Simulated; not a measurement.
## CH$_{8}$GeN$_{2}$OS: nudged elastic band (part 2 of 2)

CH$_{8}$GeN$_{2}$OS, SMILES C[S][Ge]([NH2])([NH2])[OH]; RHF/def2-mTZVP. It belongs to a series of runs on one base structure; here: band between the two ends.

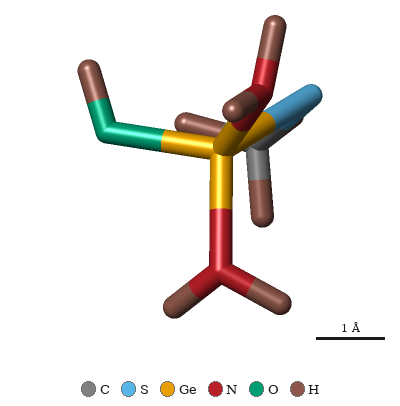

The input geometry (stick view, seen at an oblique angle). Sticks mark near contacts.

**The last band as extended XYZ, continued**
```
14
Properties=species:S:1:pos:R:3:forces:R:3 image=7 energy=-73453.00130
C    -0.8582   -0.6285    2.1875    0.0022   0.0017   0.0038
S     0.6267   -1.0827    1.2062   -0.0014  -0.0056  -0.0015
Ge    0.3259    0.0764   -0.6698    0.0150   0.0311  -0.0064
N     1.6900   -0.4662   -1.7249   -0.0315  -0.0121  -0.0165
N     0.3363    1.8827   -0.6227    0.0024  -0.0035   0.0127
O    -1.3163   -0.2173   -1.2429    0.0171  -0.0281   0.0189
H    -1.1228   -1.4844    2.7879    0.0102   0.0014   0.0139
H    -0.6333    0.2029    2.8362   -0.0098   0.0137  -0.0140
H    -1.6919   -0.3790    1.5512   -0.0032  -0.0153  -0.0109
H     1.9042   -1.4394   -1.7801    0.0038   0.0089   0.0064
H     1.7635   -0.0374   -2.6241    0.0073   0.0009   0.0116
H    -0.5388    2.3291   -0.4454    0.0045   0.0017   0.0027
H     1.0714    2.3399   -0.1265    0.0020  -0.0055  -0.0017
H    -1.5696   -1.1252   -1.3038   -0.0184   0.0107  -0.0190
14
Properties=species:S:1:pos:R:3:forces:R:3 image=8 energy=-73453.01900
C    -0.8373   -0.5924    2.1946   -0.0077  -0.0031   0.0069
S     0.6761   -1.0193    1.2497   -0.0038   0.0052  -0.0009
Ge    0.3193    0.0651   -0.6610    0.0037  -0.0038  -0.0032
N     1.6732   -0.4810   -1.7246   -0.0004  -0.0052   0.0005
N     0.2972    1.8719   -0.6455    0.0043   0.0043   0.0008
O    -1.3217   -0.2742   -1.2096   -0.0060  -0.0004   0.0033
H    -0.7905   -1.1439    3.1210   -0.0029   0.0093  -0.0117
H    -0.8679    0.4631    2.4172    0.0002  -0.0133  -0.0022
H    -1.7270   -0.8772    1.6564    0.0126   0.0046   0.0079
H     1.9209   -1.4469   -1.7517    0.0004   0.0015   0.0006
H     1.7466   -0.0661   -2.6295    0.0000   0.0018  -0.0008
H    -0.5870    2.3074   -0.4874   -0.0014  -0.0029  -0.0002
H     1.0179    2.3472   -0.1452   -0.0007   0.0018   0.0013
H    -1.5328   -1.1829   -1.3555    0.0018   0.0003  -0.0021
```

The run was set up as follows.

**The input**
```yaml
crystal:
  periodic: [false, false, false]
  atoms:
    - { symbol: C, position_ang: [-0.881389, -0.656788, 2.160717] }
    - { symbol: S, position_ang: [0.614834, -1.112601, 1.202462] }
    - { symbol: Ge, position_ang: [0.327079, 0.082206, -0.653054] }
    - { symbol: "N", position_ang: [1.645954, -0.493737, -1.744239] }
    - { symbol: "N", position_ang: [0.414107, 1.884518, -0.546206] }
    - { symbol: O, position_ang: [-1.330424, -0.130013, -1.215985] }
    - { symbol: H, position_ang: [-0.856985, 0.384664, 2.441097] }
    - { symbol: H, position_ang: [-1.779745, -0.862677, 1.6022] }
    - { symbol: H, position_ang: [-0.872945, -1.259657, 3.055243] }
    - { symbol: H, position_ang: [1.836017, -1.469788, -1.820081] }
    - { symbol: H, position_ang: [1.75349, -0.035772, -2.624601] }
    - { symbol: H, position_ang: [-0.446838, 2.362211, -0.380933] }
    - { symbol: H, position_ang: [1.149295, 2.288988, -0.0062] }
    - { symbol: H, position_ang: [-1.585349, -1.010755, -1.44162] }
basis:
  gaussian: { orbitals: def2-mTZVP }
hamiltonian:
  xc: hf
neb:
  order_check: false
  images: 7
  f_tol: 0.05
  max_iterations: 60
  final_atoms:
    - { symbol: C, position_ang: [-0.83725308, -0.59240371, 2.19456538] }
    - { symbol: S, position_ang: [0.67611336, -1.01926794, 1.24974481] }
    - { symbol: Ge, position_ang: [0.31926538, 0.06509576, -0.66099765] }
    - { symbol: "N", position_ang: [1.67323835, -0.48104612, -1.7245861] }
    - { symbol: "N", position_ang: [0.29722067, 1.8719264, -0.64550947] }
    - { symbol: O, position_ang: [-1.32170301, -0.27422042, -1.20962668] }
    - { symbol: H, position_ang: [-0.79050811, -1.14389276, 3.12099768] }
    - { symbol: H, position_ang: [-0.86793035, 0.4630938, 2.41717897] }
    - { symbol: H, position_ang: [-1.72697818, -0.8772492, 1.65640876] }
    - { symbol: H, position_ang: [1.92093015, -1.44686096, -1.75171315] }
    - { symbol: H, position_ang: [1.74658003, -0.06610967, -2.62952775] }
    - { symbol: H, position_ang: [-0.58700708, 2.30742211, -0.48743717] }
    - { symbol: H, position_ang: [1.01788509, 2.34723826, -0.14516295] }
    - { symbol: H, position_ang: [-1.53275222, -1.18292656, -1.35553468] }
  initial_path:
    images:
      - { positions_ang: [[-0.881389, -0.656788, 2.160717], [0.614834, -1.112601, 1.202462], [0.327079, 0.082206, -0.653054], [1.645954, -0.493737, -1.744239], [0.414107, 1.884518, -0.546206], [-1.330424, -0.130013, -1.215985], [-0.856985, 0.384664, 2.441097], [-1.779745, -0.862677, 1.6022], [-0.872945, -1.259657, 3.055243], [1.836017, -1.469788, -1.820081], [1.75349, -0.035772, -2.624601], [-0.446838, 2.362211, -0.380933], [1.149295, 2.288988, -0.0062], [-1.585349, -1.010755, -1.44162]] }
      - { positions_ang: [[-0.88278181, -0.62805795, 2.12139867], [0.60318748, -1.12460534, 1.20608011], [0.32598305, 0.07717589, -0.65240046], [1.67284108, -0.4791431, -1.77143865], [0.44677115, 1.87915319, -0.47320077], [-1.31107758, -0.15063251, -1.25339603], [-1.05954681, 0.23093097, 2.13360169], [-1.6794117, -0.98211526, 1.8527326], [-0.83331537, -0.85262967, 2.94895404], [1.75550882, -1.46396655, -1.87918551], [1.68839834, -0.00168514, -2.64459491], [-0.40740953, 2.31175151, -0.20731091], [1.18823601, 2.21199862, 0.09645535], [-1.52028213, -1.05737566, -1.44889521]] }
      - { positions_ang: [[-0.88417462, -0.5993279, 2.08208034], [0.59154097, -1.13660968, 1.20969823], [0.32488711, 0.07214579, -0.65174692], [1.69972816, -0.4645492, -1.7986383], [0.4794353, 1.87378838, -0.40019554], [-1.29173116, -0.17125203, -1.29080707], [-1.26210861, 0.07719793, 1.82610638], [-1.5790784, -1.10155352, 2.1032652], [-0.79368575, -0.44560234, 2.84266508], [1.67500064, -1.45814509, -1.93829002], [1.62330668, 0.03240173, -2.66458883], [-0.36798106, 2.26129203, -0.03368883], [1.22717701, 2.13500923, 0.1991107], [-1.45521527, -1.10399633, -1.45617042]] }
      - { positions_ang: [[-0.88556743, -0.57059785, 2.04276201], [0.57989445, -1.14861402, 1.21331634], [0.32379116, 0.06711568, -0.65109338], [1.72661523, -0.4499553, -1.82583795], [0.51209945, 1.86842357, -0.32719031], [-1.27238474, -0.19187154, -1.3282181], [-1.46467042, -0.0765351, 1.51861106], [-1.4787451, -1.22099178, 2.3537978], [-0.75405612, -0.03857501, 2.73637612], [1.59449246, -1.45232364, -1.99739454], [1.55821501, 0.06648859, -2.68458274], [-0.32855258, 2.21083254, 0.13993326], [1.26611802, 2.05801985, 0.30176605], [-1.3901484, -1.15061699, -1.46344563]] }
      - { positions_ang: [[-0.88696024, -0.5418678, 2.00344368], [0.56824794, -1.16061837, 1.21693446], [0.32269521, 0.06208558, -0.65043984], [1.75350231, -0.4353614, -1.8530376], [0.5447636, 1.86305875, -0.25418507], [-1.25303832, -0.21249106, -1.36562914], [-1.66723223, -0.23026814, 1.21111575], [-1.3784118, -1.34043004, 2.60433039], [-0.7144265, 0.36845232, 2.63008716], [1.51398429, -1.44650218, -2.05649905], [1.49312335, 0.10057546, -2.70457666], [-0.28912411, 2.16037305, 0.31355535], [1.30505902, 1.98103046, 0.4044214], [-1.32508153, -1.19723765, -1.47072084]] }
      - { positions_ang: [[-0.87453345, -0.55450177, 2.05122411], [0.59521429, -1.12528076, 1.22513705], [0.32183775, 0.06283812, -0.65307929], [1.73343632, -0.44678258, -1.82092473], [0.48287787, 1.86527566, -0.35201617], [-1.27020449, -0.2279234, -1.32662852], [-1.4480512, -0.45867429, 1.68858623], [-1.25079144, -0.88954908, 2.55754254], [-0.96756442, 0.05702694, 2.38666756], [1.61572075, -1.44659188, -1.98030257], [1.55648752, 0.05890418, -2.68581443], [-0.36359485, 2.19713532, 0.11330722], [1.23326554, 2.07258241, 0.26702531], [-1.3769992, -1.19365988, -1.4419243]] }
      - { positions_ang: [[-0.86210666, -0.56713575, 2.09900453], [0.62218065, -1.08994315, 1.23333964], [0.3209803, 0.06359067, -0.65571875], [1.71337033, -0.45820376, -1.78881185], [0.42099214, 1.86749258, -0.44984727], [-1.28737066, -0.24335574, -1.28762791], [-1.22887017, -0.68708045, 2.16605671], [-1.12317108, -0.43866812, 2.51075468], [-1.22070234, -0.25439844, 2.14324796], [1.71745722, -1.44668157, -1.9041061], [1.61985169, 0.01723289, -2.6670522], [-0.4380656, 2.23389758, -0.08694091], [1.16147206, 2.16413436, 0.12962923], [-1.42891688, -1.19008211, -1.41312776]] }
      - { positions_ang: [[-0.84967987, -0.57976973, 2.14678495], [0.64914701, -1.05460554, 1.24154222], [0.32012284, 0.06434321, -0.6583582], [1.69330434, -0.46962494, -1.75669898], [0.3591064, 1.86970949, -0.54767837], [-1.30453684, -0.25878808, -1.24862729], [-1.00968914, -0.9154866, 2.6435272], [-0.99555071, 0.01221284, 2.46396683], [-1.47384026, -0.56582382, 1.89982836], [1.81919369, -1.44677127, -1.82790963], [1.68321586, -0.02443839, -2.64828998], [-0.51253634, 2.27065985, -0.28718904], [1.08967857, 2.25568631, -0.00776686], [-1.48083455, -1.18650433, -1.38433122]] }
      - { positions_ang: [[-0.83725308, -0.59240371, 2.19456538], [0.67611336, -1.01926794, 1.24974481], [0.31926538, 0.06509576, -0.66099765], [1.67323835, -0.48104612, -1.7245861], [0.29722067, 1.8719264, -0.64550947], [-1.32170301, -0.27422042, -1.20962668], [-0.79050811, -1.14389276, 3.12099768], [-0.86793035, 0.4630938, 2.41717897], [-1.72697818, -0.8772492, 1.65640876], [1.92093015, -1.44686096, -1.75171315], [1.74658003, -0.06610967, -2.62952775], [-0.58700708, 2.30742211, -0.48743717], [1.01788509, 2.34723826, -0.14516295], [-1.53275222, -1.18292656, -1.35553468]] }
```

Launch command:
```bash
dft run input.yaml --threads 2 --pin off --max-ram 3072MiB --backend cpu --events-out ev --progress --plain --runs-dir out
```

**Key numbers**

| quantity | value |
| --- | --- |
| outcome | converged |
| highest image above the start | 0.037 eV |
| highest image above the end | 0.037 eV |
| hardware | 2 threads of Arm Neoverse V1, 24 GiB of memory available, shared host |
| wall time | 9.6 min (CPU time 19 min) |
| peak memory | 0.51 GiB |

**Remarks**

Whether the highest image is a saddle point, and of what order, was not checked.
